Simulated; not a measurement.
```yaml
crystal:
  lattice:
    - [-3.44149, 0.00000, -6.04810]
    - [0.00000, 2.71061, 0.00000]
    - [7.04401, 0.00000, -0.09267]
  atoms:
    - { symbol: Si, position: [0.18027, 0.50000, 0.78005] }
    - { symbol: Si, position: [0.76094, 0.00000, 0.57928] }
    - { symbol: C, position: [0.41502, 0.00000, 0.18896] }
    - { symbol: Si, position: [0.59540, 0.50000, 0.83133] }
    - { symbol: C, position: [0.22111, 0.50000, 0.39866] }
    - { symbol: C, position: [0.81910, 0.00000, 0.22409] }
    - { symbol: N, position: [0.32170, 0.50000, 0.63908] }
    - { symbol: N, position: [0.66502, 0.00000, 0.31037] }
    - { symbol: N, position: [0.34870, 0.50000, 0.05720] }
    - { symbol: N, position: [0.03112, 0.00000, 0.72045] }
    - { symbol: N, position: [0.29410, 0.00000, 0.32081] }
    - { symbol: N, position: [0.68156, 0.50000, 0.65105] }
    - { symbol: N, position: [0.69566, 0.00000, 0.99349] }
    - { symbol: N, position: [0.97032, 0.50000, 0.30520] }
```

Space group Pm; a cell that goes back to a database of computed crystals (as listed there, or changed since), not necessarily the ambient phase; started from the beta-nitride host prototype, which need not be the ambient phase; not relaxed (largest force 0.4 eV/Å); computed pressure about 6 GPa in this cell.

Level of theory: DFT, PBE, plane waves, PAW.

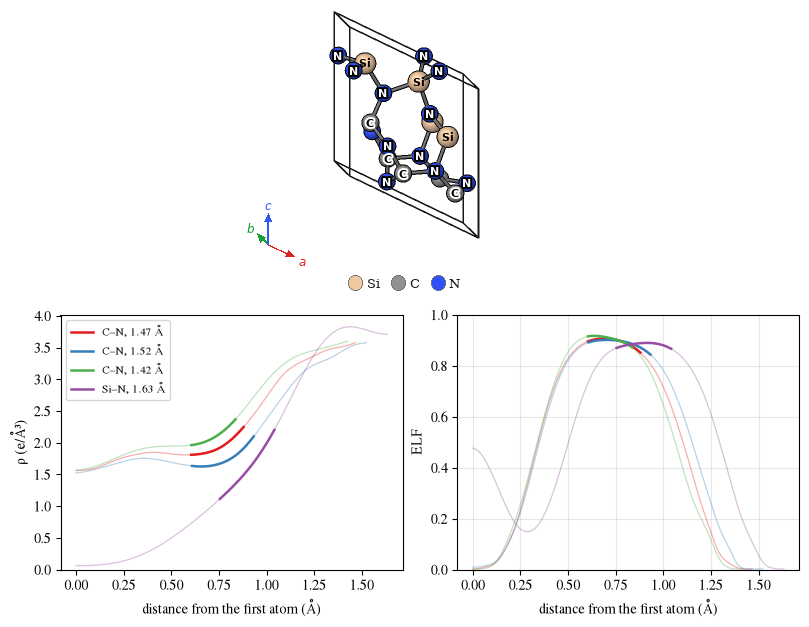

Si3C3N8. Valence pseudo-density and electron localisation function along straight lines between neighbouring atoms. Thin, pale parts lie inside the atomic spheres. The structure is drawn too.

Core electrons are frozen (PAW), and the valence fields are smoothed inside the atomic spheres.

What can be read from the curves?

C–N (1.47 Å): the density is about 1.9 e/Å³ at the midpoint; the ELF peaks at about 0.90 between the atoms: localised, covalent bonding.
C–N (1.52 Å): ρ at the midpoint is about 1.7 e/Å³; the ELF peaks at about 0.90 between the atoms; a covalent bond.
C–N (1.42 Å): the density is about 2.1 e/Å³ at the midpoint; the ELF peaks at about 0.90 between the atoms: a shared electron pair.
Si–N (1.63 Å): ρ at the midpoint is about 1.3 e/Å³; the ELF peaks at about 0.90 between the atoms, as expected for a shared but strongly polarised pair.

Time and hardware: the PBE band structure behind this (14 atoms in its input) took 36 s on one NVIDIA H100 GPU, with 2 threads of AMD EPYC 7R13 (Zen 3). The machine was shared, so the time is rough. The program was a development build.
